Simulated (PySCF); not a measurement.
## C6H7P: NMR shielding calculation

System: C6H7P.
Method: GIAO wB97X-D/pcSseg-2 NMR shielding, non-relativistic, IEF-PCM chloroform (PySCF 2.14.0).

The geometry comes from this level: PBE0-D3(BJ)/def2-TZVP. Figures and captions count atoms from 1; the log counts them from 0 in places.

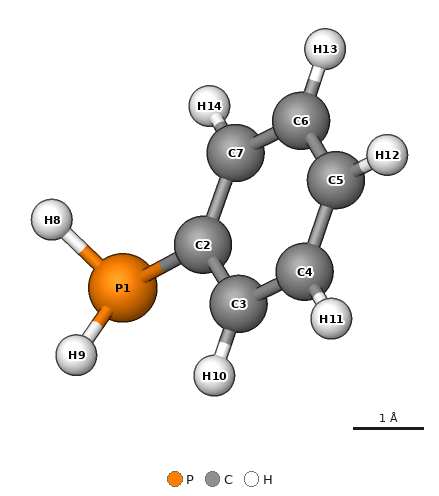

The input geometry (ball-and-stick view, seen at a tilt; atoms are numbered from 1 in the order of the input). Bond lengths as drawn: C–C 1.39 Å, C–H 1.08 to 1.09 Å, C–P 1.83 Å and H–P 1.42 Å.

### Input file
```
{"job": {"kind": "nmr", "xc": "wB97X-D", "basis": "pcSseg-2", "pop": false, "solvent": "chloroform"}, "charge": 0, "multiplicity": 1}
P      2.604891    -0.236633     0.609008
C      0.825241    -0.080677     0.222268
C      0.105108    -1.144452    -0.315460
C     -1.264255    -1.042214    -0.512122
C     -1.933167     0.124291    -0.175399
C     -1.224409     1.187663     0.365497
C      0.141774     1.083742     0.569865
H      3.049084     0.916527    -0.090166
H      2.942118    -1.116618    -0.451287
H      0.616860    -2.060469    -0.590907
H     -1.808368    -1.878609    -0.936245
H     -3.002169     0.205696    -0.333150
H     -1.738620     2.104219     0.631416
H      0.682403     1.920274     1.001071
```

The first line tells a small driver script what to run in PySCF; the rest is the geometry in Å.

Machine: 1 CPU thread, shared host.

Launched with:
```bash
OMP_NUM_THREADS=1 python <driver script> task.json out
```

### The program's output
```
coarse grid: 12480 points
cycle   1  E = -574.1712016091  dE =  1.311e+00  |g| = 2.825e-01  |ddm| = 2.872e+00
cycle   2  E = -574.1899335099  dE = -1.873e-02  |g| = 1.599e-01  |ddm| = 6.784e-01
cycle   3  E = -574.1959524245  dE = -6.019e-03  |g| = 4.165e-02  |ddm| = 2.151e-01
cycle   4  E = -574.1964737821  dE = -5.214e-04  |g| = 1.040e-02  |ddm| = 1.227e-01
cycle   5  E = -574.1965039191  dE = -3.014e-05  |g| = 4.885e-03  |ddm| = 3.472e-02
cycle   6  E = -574.1965117043  dE = -7.785e-06  |g| = 1.150e-03  |ddm| = 1.458e-02
final grid: 116784 points
cycle   7  E = -574.2064036960  dE = -2.408e-04  |g| = 4.508e-03  |ddm| = 1.078e-01
cycle   8  E = -574.2064071925  dE = -3.497e-06  |g| = 2.831e-03  |ddm| = 1.011e-02
cycle   9  E = -574.2064090559  dE = -1.863e-06  |g| = 6.852e-04  |ddm| = 4.738e-03
cycle  10  E = -574.2064091835  dE = -1.276e-07  |g| = 2.986e-04  |ddm| = 1.672e-03
cycle  11  E = -574.2064092060  dE = -2.250e-08  |g| = 5.634e-05  |ddm| = 7.075e-04
cycle  12  E = -574.2064092077  dE = -1.682e-09  |g| = 2.336e-05  |ddm| = 4.917e-04
cycle  13  E = -574.2064092079  dE = -2.408e-10  |g| = 5.356e-06  |ddm| = 1.754e-04
```

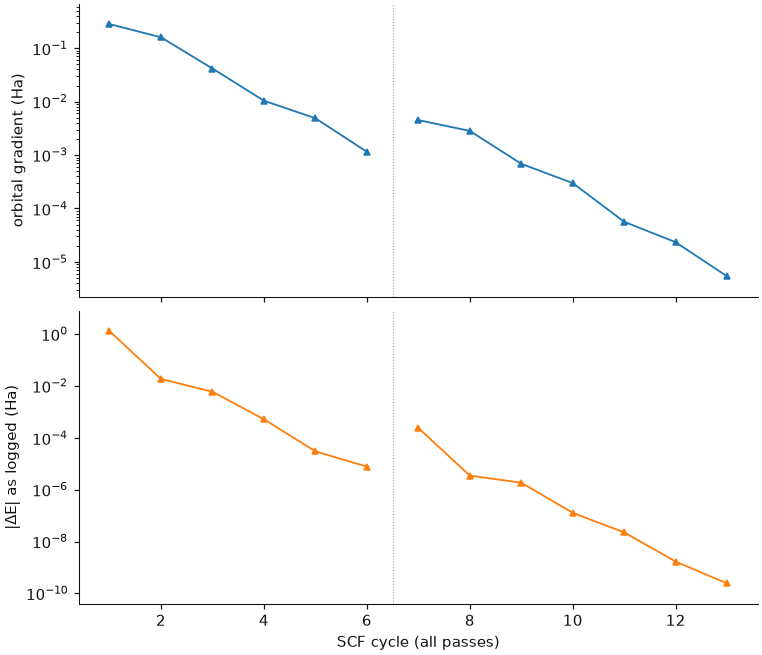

Convergence of the self-consistent field: orbital gradient and size of the energy change against the SCF cycle. The dotted line marks the change from a coarse to the final integration grid. The first 6 cycles use a coarse grid, the final grid takes over at cycle 7, and the field converges after 13 cycles in all.

```
converged SCF energy = -574.2064092079

GIAO shielding tensors (ppm)
atom      isotropic    diamagn.    paramagn.     s11        s22        s33       span
  0 P      442.955     965.222    -522.268    342.665    404.738    581.461    238.796
  1 C       41.545     254.033    -212.488    -64.318     14.137    174.815    239.133
  2 C       43.068     253.189    -210.121    -73.688     38.171    164.722    238.410
  3 C       46.130     251.297    -205.167    -71.282     32.798    176.874    248.156
  4 C       47.934     251.158    -203.224    -67.644     31.676    179.770    247.414
  5 C       46.414     251.409    -204.994    -71.522     33.265    177.499    249.021
  6 C       43.293     253.915    -210.623    -75.701     34.933    170.646    246.347
  7 H       26.968      29.984      -3.016     22.270     26.252     32.382     10.112
  8 H       27.157      30.331      -3.174     22.132     26.895     32.443     10.311
  9 H       23.708      32.877      -9.168     19.870     22.085     29.170      9.300
 10 H       23.864      31.131      -7.267     20.697     23.641     27.253      6.557
 11 H       23.921      30.380      -6.459     20.884     23.904     26.975      6.091
 12 H       23.839      31.022      -7.183     20.663     23.630     27.223      6.560
 13 H       23.722      32.303      -8.581     19.978     21.883     29.303      9.325
```

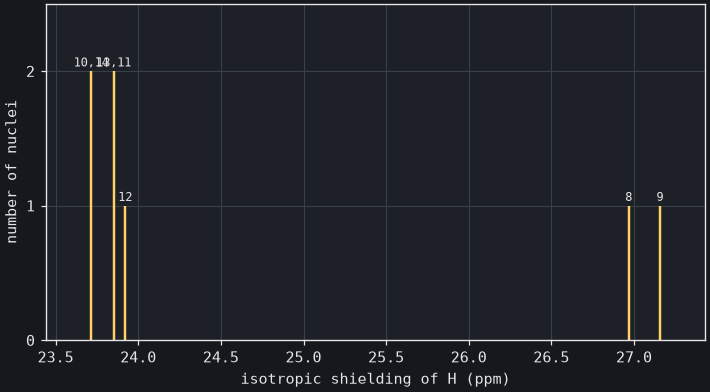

Isotropic shieldings of the hydrogen nuclei in this fixed geometry, labelled by atom number; shielding grows to the right, so chemical shift grows to the left. The least shielded is H10 (23.7 ppm), the most shielded H9 (27.2 ppm).

### Key numbers

```tsv
quantity	value
outcome	converged
total energy	−574.206409 hartree
HOMO	−8.45 eV
LUMO	1.19 eV
dipole moment	1.29 D
isotropic shielding, P	443.0 ppm
isotropic shielding, C	41.5 to 47.9 ppm
isotropic shielding, H	23.7 to 27.2 ppm
wall time	65 s
peak memory	1.9 GiB
```

Hardware used: one thread of Arm Neoverse V2. The machine was shared with other jobs.
